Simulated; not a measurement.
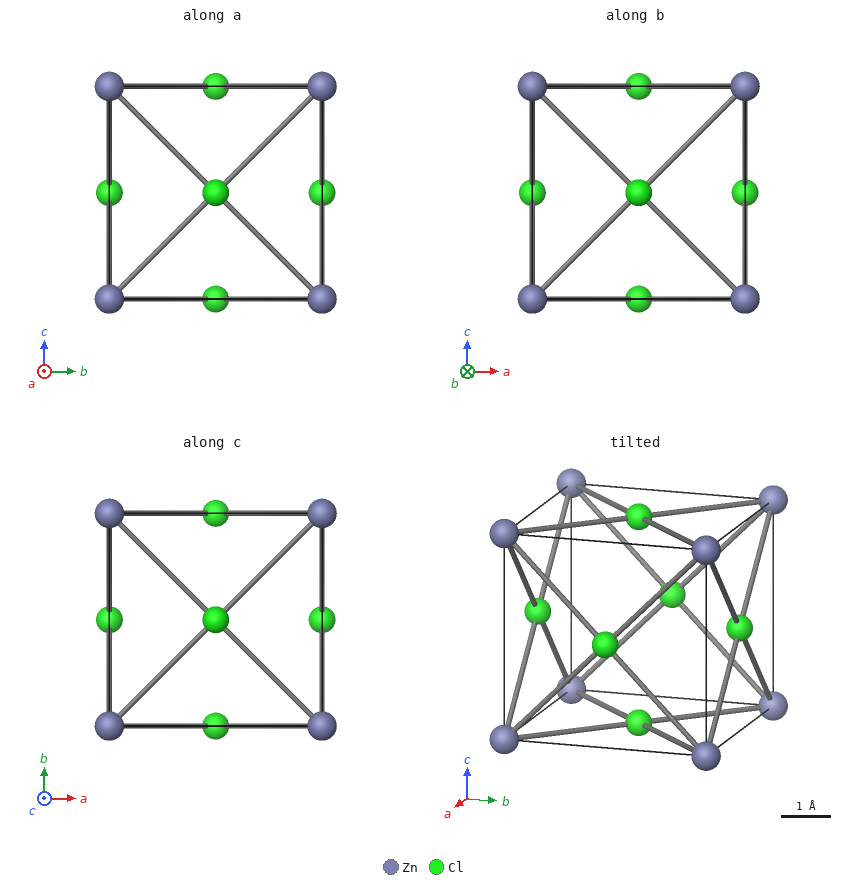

The crystal in a ball-and-stick representation, seen along the a axis, along the b axis, along the c axis and slightly off an axis. Atoms at the boundary of the conventional unit cell (the box) are drawn once for each face, edge or corner they touch.

Lattice parameters: a = 4.364 Å, b = 4.364 Å, c = 4.364 Å, α = 90.00°, β = 90.00°, γ = 90.00°. Put a along x and b in the xy plane.

**Write down what is shown as a POSCAR file.**

```
Zn Cl
1.0
     4.364    0.000    0.000
     0.000    4.364    0.000
     0.000    0.000    4.364
Zn Cl
1 3
Direct
  0.0000 0.0000 0.0000
  0.0000 0.5000 0.5000
  0.5000 0.0000 0.5000
  0.5000 0.5000 0.0000
```

The structure comes from a structure type filled with these elements by a generator (whether the compound takes this form wasn't checked). Earlier steps of the study may have refined or changed the cell and positions. It went into a calculation with the program.

Timing: the PBE single point behind this (8 atoms in its input) took 14 s of wall time on one thread of Arm Neoverse V1, with a peak memory of 0.45 GiB. The host was shared with other jobs. The program was a development build.
